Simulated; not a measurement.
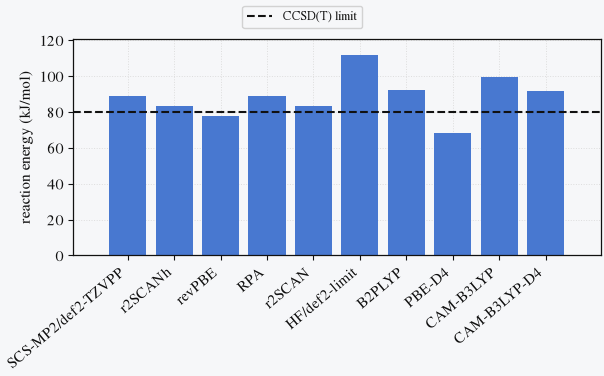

Electronic reaction energy of SiH₂F₂ (F[SiH2]F) + SiH₂SF₂ (F[SiH](F)S) → Si₂H₃SF₃ (F[SiH2]S[SiH](F)F) + HF (F) (SMILES in brackets) at several levels (functionals in def2-TZVPP unless a basis is named), isolated molecules at PBE0-D4 triple-zeta geometries, minima by their frequencies, no zero-point or thermal terms. The line is frozen-core CCSD(T) at the basis limit (MP2 extrapolated from triple and quadruple zeta, plus CCSD(T) less MP2 in a smaller set). RPA and B2PLYP hold a correlation term that converges slowly with the basis, so part of the distance to the limit is basis error. No dispersion term is added to r2SCANh, revPBE, r2SCAN, B2PLYP and CAM-B3LYP. The distance of SCS-MP2/def2-TZVPP to the limit includes basis error. The limit lies 4.9 kJ/mol from CCSD(T)/def2-TZVPP, so the line itself is uncertain by a part of that.

Q: Which level comes closest to the line (CCSD(T) limit), and which misses most?

A: Closest revPBE (77.8 kJ/mol), against 80.1 kJ/mol; farthest HF/def2-limit (111.7 kJ/mol).

Q: Give the values.

A:
```tsv
level	kJ/mol	less CCSD(T) limit
SCS-MP2/def2-TZVPP	89.0	8.9
r2SCANh	83.1	3.0
revPBE	77.8	−2.3
RPA	88.9	8.8
r2SCAN	83.2	3.1
HF/def2-limit	111.7	31.6
B2PLYP	92.1	12.0
PBE-D4	68.0	−12.1
CAM-B3LYP	99.5	19.4
CAM-B3LYP-D4	91.8	11.7
CCSD(T) limit	80.1	0.0
```

Note: one conformer of each flexible molecule.
